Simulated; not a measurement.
For Br in [Ar] 3d10 4s2 4p5, the spin moment of the 4p shell is fixed at a series of values. Method: scalar-relativistic Kohn-Sham, LDA (Slater exchange, Perdew-Wang correlation), spin-polarised, spherical densities, point nucleus; computed with the in-house radial solver. Wanted, and plotted below: the energy and the exchange splitting.

The energy falls with the moment, to −0.161 eV at M = 1 μB, the largest moment run; with one electron or hole in the shell the exact energy would hardly depend on M, so most of the fall is the functional's fractional-spin error. A fit E = −I M²/4 gives an exchange integral I of about 0.64 eV, and the exchange splitting grows nearly in proportion to M, to 0.644 eV (0.64 eV per μB).

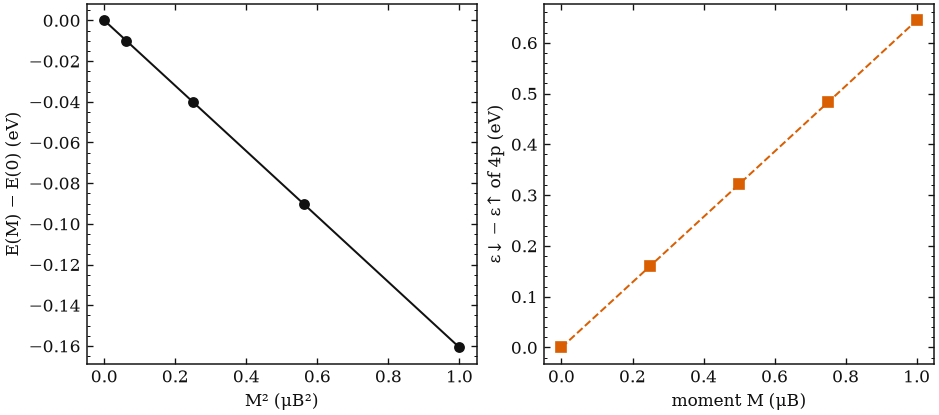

Timing: 5 timed runs behind this took 0.14 to 0.15 s of wall time each (median 0.14 s), on one thread (processor not recorded).
